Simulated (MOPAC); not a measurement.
## Frequency calculation of CF$_{3}$ (charge +1)

The run: frequency calculation of CF$_{3}$, charge +1. Method and program: PM6-D3, closed shell, dispersion D3 (MOPAC 23.2.5).

The geometry was optimised with PM6-D3.

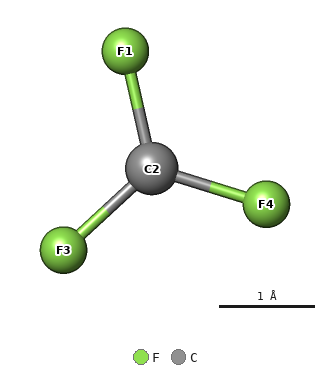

**Figure 1.** The input geometry (ball-and-stick view, seen on its broad side; atoms are numbered from 1 in the order of the input). Bond lengths as drawn: C–F 1.27 Å.

### Input file (mol.mop)
```
PM6-D3 THERMO(200,600,200) FORCE CHARGE=1 AUX(PRECISION=9) THREADS=1
CF3 charge 1
F[C+](F)F
F 0.717300 1 -0.116421 1 1.046977 1
C 0.000782 1 0.005012 1 0.011092 1
F -0.621727 1 -0.996203 1 -0.448532 1
F -0.093193 1 1.127636 1 -0.565170 1
```

Run as:
```bash
mopac mol.mop
```

### What the program printed
```
MOPAC v23.2.5
PM6-D3 CALCULATION RESULTS

 *  PM6-D3     - CORRECT DISPERSION USING D3 METHOD
 *
 *
 *
 *                 CHARGE ON SYSTEM = +1
 *
 *
 *
 *  FORCE      - FORCE CALCULATION SPECIFIED
 *  THREADS=1  - MULTI-THREADING NOT USED
 *  AUX        - OUTPUT AUXILIARY INFORMATION
 *  THERMO     - THERMODYNAMIC QUANTITIES TO BE CALCULATED
PM6-D3 THERMO(200,600,200) FORCE CHARGE=1 AUX(PRECISION=9) THREADS=1
 CF3 charge 1
 F[C+](F)F
   ATOM   CHEMICAL          X               Y               Z
  NUMBER   SYMBOL      (ANGSTROMS)     (ANGSTROMS)     (ANGSTROMS)

     1       F          0.71730000  *  -0.11642100  *   1.04697700  *
     2       C          0.00078200  *   0.00501200  *   0.01109200  *
     3       F         -0.62172700  *  -0.99620300  *  -0.44853200  *
     4       F         -0.09319300  *   1.12763600  *  -0.56517000  *

          CARTESIAN COORDINATES

    NO.       ATOM           X           Y           Z

     1         F          0.7173     -0.1164      1.0470
     2         C          0.0008      0.0050      0.0111
     3         F         -0.6217     -0.9962     -0.4485
     4         F         -0.0932      1.1276     -0.5652

           Empirical Formula: C F3  =     4 atoms

      MOLECULAR POINT GROUP   :   D3h

      RHF CALCULATION, NO. OF DOUBLY OCCUPIED LEVELS = 12

          HEAT OF FORMATION =     101.705506 KCALS/MOLE

          CARTESIAN COORDINATE DERIVATIVES

   NUMBER  ATOM         X            Y            Z

     1       F     -0.000952     0.001070    -0.000966
     2       C      0.002991    -0.004418     0.002897
     3       F     -0.000671     0.003291    -0.000966
     4       F     -0.001368     0.000057    -0.000966

 DIPOLE           X         Y         Z       TOTAL
 POINT-CHG.     6.078    -0.000    -0.000     6.078
 HYBRID         0.000    -0.000     0.000     0.000
 SUM            6.078    -0.000    -0.000     6.078

          GRADIENT NORM =   0.00741

          MOLECULAR WEIGHT =   69.01

          ROTATIONAL CONSTANTS IN CM(-1)

          A =    0.36944292   B =    0.36943509   C =    0.18471950

           PRINCIPAL MOMENTS OF INERTIA IN UNITS OF 10**(-40)*GRAM-CM**2

          A =       75.7702   B =       75.7718   C =      151.5419

          ORIENTATION OF MOLECULE IN FORCE CALCULATION

    NO.       ATOM         X         Y         Z

     1          F      -1.2654   -0.0000    0.0000
     2          C       0.0000   -0.0000    0.0000
     3          F       0.6327    1.0959    0.0000
     4          F       0.6327   -1.0959   -0.0000

    FIRST DERIVATIVES WILL BE USED IN THE CALCULATION OF SECOND DERIVATIVES

          ESTIMATED TIME TO COMPLETE CALCULATION =        0.19 SECONDS

    FOR POINT-GROUP D3h  THERE ARE  12 UNIQUE SYMMETRY FUNCTIONS.

 STEP:   1 TIME =     0.00 SECS, INTEGRAL =      0.00 TIME LEFT: 172799.99
 STEP:   2 TIME =     0.00 SECS, INTEGRAL =      0.00 TIME LEFT: 172799.99
 STEP:   3 TIME =     0.00 SECS, INTEGRAL =      0.01 TIME LEFT: 172799.98
 STEP:   4 TIME =     0.00 SECS, INTEGRAL =      0.01 TIME LEFT: 172799.98
 STEP:   5 TIME =     0.00 SECS, INTEGRAL =      0.01 TIME LEFT: 172799.98
 STEP:   6 TIME =     0.00 SECS, INTEGRAL =      0.01 TIME LEFT: 172799.98
 STEP:   7                       INTEGRAL =      0.01 TIME LEFT: 172799.98
 STEP:   8                       INTEGRAL =      0.01 TIME LEFT: 172799.98
 STEP:   9                       INTEGRAL =      0.01 TIME LEFT: 172799.98
 STEP:  10                       INTEGRAL =      0.01 TIME LEFT: 172799.98
 STEP:  11                       INTEGRAL =      0.01 TIME LEFT: 172799.98
 STEP:  12                       INTEGRAL =      0.01 TIME LEFT: 172799.98

(To convert to Hartree/Bohr^2, multiply by (10^(-21) x N x a0^2)/(4.184 x 627.51) =  0.0642)

           FORCE MATRIX IN MILLIDYNES/ANGSTROM

                  F  1       C  2       F  3       F  4
 ------------------------------------------------------
     F    1   9.004252
     C    2   7.555120  17.232797
     F    3   1.120783   7.551529   9.004252
     F    4   1.121051   7.551994   1.121051   9.004252

          HEAT OF FORMATION =     101.705506 KCALS/MOLE

          ZERO POINT ENERGY       7.760 KCAL/MOL

           NORMAL COORDINATE ANALYSIS (Total motion = 1 Angstrom)

   Root No.       1         2         3         4         5         6

                 1 E'      1 E'      1 A2"     1 A1'     2 E'      2 E'

                 403.4     403.4     562.0     986.0    1536.8    1536.8

           1    0.0357    0.2183   -0.0000    0.3333   -0.2224    0.0396
           2    0.3026   -0.0496    0.0000    0.0000   -0.0014   -0.0081
           3    0.0000   -0.0000   -0.1291   -0.0000   -0.0000   -0.0000
           4    0.0328    0.2004    0.0000   -0.0000    0.5465   -0.0972
           5   -0.2003    0.0328   -0.0000    0.0000    0.0952    0.5579
           6   -0.0000   -0.0000    0.6127   -0.0000   -0.0000    0.0000
           7   -0.2537   -0.1355   -0.0000   -0.1667   -0.0777   -0.0839
           8   -0.0511    0.2400    0.0000   -0.2887   -0.1223   -0.1558
           9    0.0000    0.0000   -0.1291   -0.0000    0.0000   -0.0000
          10    0.1973   -0.2094   -0.0000   -0.1667   -0.0454    0.1058
          11   -0.1249   -0.2112    0.0000    0.2887    0.0635   -0.1888
          12   -0.0000   -0.0000   -0.1291    0.0000    0.0000   -0.0000

           MASS-WEIGHTED COORDINATE ANALYSIS (NORMAL COORDINATES)

   Root No.       1         2         3         4         5         6

                 1 E'      1 E'      1 A2"     1 A1'     2 E'      2 E'

                 403.4     403.4     562.0     986.0    1536.8    1536.8

           1    0.0919    0.4415   -0.0000    0.5774   -0.4279    0.0701
           2    0.6123   -0.1275    0.0000    0.0000   -0.0025   -0.0152
           3    0.0000   -0.0000   -0.2409   -0.0000   -0.0000   -0.0000
           4    0.0671    0.3222    0.0000   -0.0000    0.8360   -0.1369
           5   -0.3222    0.0671   -0.0000    0.0000    0.1369    0.8360
           6   -0.0000   -0.0000    0.9088   -0.0000   -0.0000    0.0000
           7   -0.5289   -0.2538   -0.0000   -0.2887   -0.1477   -0.1593
           8   -0.0830    0.4933    0.0000   -0.5000   -0.2319   -0.2955
           9    0.0000    0.0000   -0.2409   -0.0000    0.0000   -0.0000
          10    0.3836   -0.4438   -0.0000   -0.2887   -0.0891    0.1981
          11   -0.2730   -0.4192    0.0000    0.5000    0.1255   -0.3540
          12   -0.0000   -0.0000   -0.2409    0.0000    0.0000   -0.0000

          DESCRIPTION OF VIBRATIONS

 VIBRATION          2    1E'         ATOM PAIR     ENERGY CONTRIBUTION    RADIAL
 FREQUENCY           403.38         C 2 -- F 4         +44.5% (117.2%)      0.2%
 TRANSITION DIPOLE   1.4981         C 2 -- F 3         +34.9% (103.8%)      1.3%
 TRAVEL (Ang.)       0.1755         F 1 -- C 2         +20.7% ( 79.9%)     27.3%
 REDUCED MASS        5.4272
 EFFECTIVE MASS     19.0642
 FORCE CONSTANT      0.5203

 VIBRATION          3    1A2"        ATOM PAIR     ENERGY CONTRIBUTION    RADIAL
 FREQUENCY           562.04         C 2 -- F 4         +33.3% ( 88.4%)      0.0%
 TRANSITION DIPOLE   2.0723         C 2 -- F 3         +33.3% ( 88.4%)      0.0%
 TRAVEL (Ang.)       0.1196         F 1 -- C 2         +33.3% ( 88.4%)      0.0%
 REDUCED MASS        8.3855
 EFFECTIVE MASS     13.1126
 FORCE CONSTANT      1.5607

 VIBRATION          4    1A1'        ATOM PAIR     ENERGY CONTRIBUTION    RADIAL
 FREQUENCY           985.96         F 1 -- C 2         +33.3% ( 52.4%)    100.0%
 TRANSITION DIPOLE   0.0000         C 2 -- F 3         +33.3% ( 52.4%)    100.0%
 TRAVEL (Ang.)       0.1039         C 2 -- F 4         +33.3% ( 52.4%)    100.0%
 REDUCED MASS        6.3328
 EFFECTIVE MASS     18.9984
 FORCE CONSTANT      3.6271

 VIBRATION          6    2E'         ATOM PAIR     ENERGY CONTRIBUTION    RADIAL
 FREQUENCY          1536.77         C 2 -- F 4         +39.3% ( 89.8%)     93.9%
 TRANSITION DIPOLE   4.1476         C 2 -- F 3         +34.9% ( 84.6%)     76.7%
 TRAVEL (Ang.)       0.0795         F 1 -- C 2         +25.8% ( 72.8%)      5.6%
 REDUCED MASS        6.9415
 EFFECTIVE MASS     13.8268
 FORCE CONSTANT      9.6588

      SYMMETRY NUMBER FOR POINT-GROUP D3h =  6

          SYSTEM IS A GROUND STATE

 F[C+](F)F
 CF3 charge 1

          MOLECULE IS NOT LINEAR

          THERE ARE  6 GENUINE VIBRATIONS IN THIS SYSTEM
          THIS THERMODYNAMICS CALCULATION IS LIMITED TO
          MOLECULES WHICH HAVE NO INTERNAL ROTATIONS

                    CALCULATED THERMODYNAMIC PROPERTIES
                                          *
   TEMP. (K)   PARTITION FUNCTION   H.O.F.    ENTHALPY  HEAT CAPACITY ENTROPY
                                   KCAL/MOL   CAL/MOLE    CAL/K/MOL  CAL/K/MOL

 298.00  VIB.     0.1471D+01                   527.4184     4.5612     2.5372
         ROT.     0.5546D+04                   888.2803     2.9808    20.1121
         INT.     0.8159D+04                  1415.6987     7.5420    22.6493
         TRA.     0.5542D+27                  1480.4672     4.9680    38.6100
         TOT.                      101.706    2896.1659    12.5100    61.2592

 200.00  VIB.     0.1141D+01                   165.2161     2.7391     1.0875
         ROT.     0.3049D+04                   596.1613     2.9808    18.9234
         INT.     0.3478D+04                   761.3774     5.7200    20.0108
         TRA.     0.3047D+27                   993.6021     4.9680    36.6288
         TOT.                      100.564    1754.9795    10.6880    56.6397

 400.00  VIB.     0.2041D+01                  1070.0812     6.0244     4.0928
         ROT.     0.8624D+04                  1192.3226     2.9808    20.9895
         INT.     0.1760D+05                  2262.4038     9.0053    25.0823
         TRA.     0.8618D+27                  1987.2043     4.9680    40.0724
         TOT.                      103.059    4249.6081    13.9733    65.1547

 600.00  VIB.     0.4083D+01                  2497.2346     8.0877     6.9578
         ROT.     0.1584D+05                  1788.4838     2.9808    22.1981
         INT.     0.6469D+05                  4285.7184    11.0685    29.1559
         TRA.     0.1583D+28                  2980.8064     4.9680    42.0868
         TOT.                      106.076    7266.5248    16.0365    71.2427

   *: NOTE: HEATS OF FORMATION ARE RELATIVE TO THE
            ELEMENTS IN THEIR STANDARD STATE AT 298K
              (=  Standard Enthalpy of Formation).

            Hvib:  Zero-point energy is not included.
                   frequencies of less than zero cm-1 are not included.
            Hrot = (3/2)RT
            Htra = (3/2)RT + pV = (5/2)RT

            Heat capacity is Cp, not Cv

           FORCE CONSTANT IN CARTESIAN COORDINATES (Millidynes/A)

    ATOM   CHEMICAL       X               Y               Z
   NUMBER   SYMBOL  FORCE CONSTANT  FORCE CONSTANT  FORCE CONSTANT

      1       F        8.967932        0.718683        0.206018
      2       C       12.118031       12.118031        1.846362
      3       F        2.780965        6.905650        0.206018
      4       F        2.781025        6.905590        0.206018

 *                    *
 * JOB ENDED NORMALLY *
 *                    *

 TOTAL JOB TIME:             0.04 SECONDS

 == MOPAC DONE ==
```

### Results in brief

| quantity | value |
| --- | --- |
| outcome | converged |
| heat of formation | 101.71 kcal/mol |
| basis functions | 16 |
| zero-point energy | 0.012367 hartree |
| wavenumbers, lowest and highest | 403 and 1537 cm⁻¹ |
| hardware | 1 thread of Arm Neoverse N1, 54 GiB of memory available, shared host |
| peak memory | 0.082 GiB |

### Notes

MOPAC's energies along a path are heats of formation.
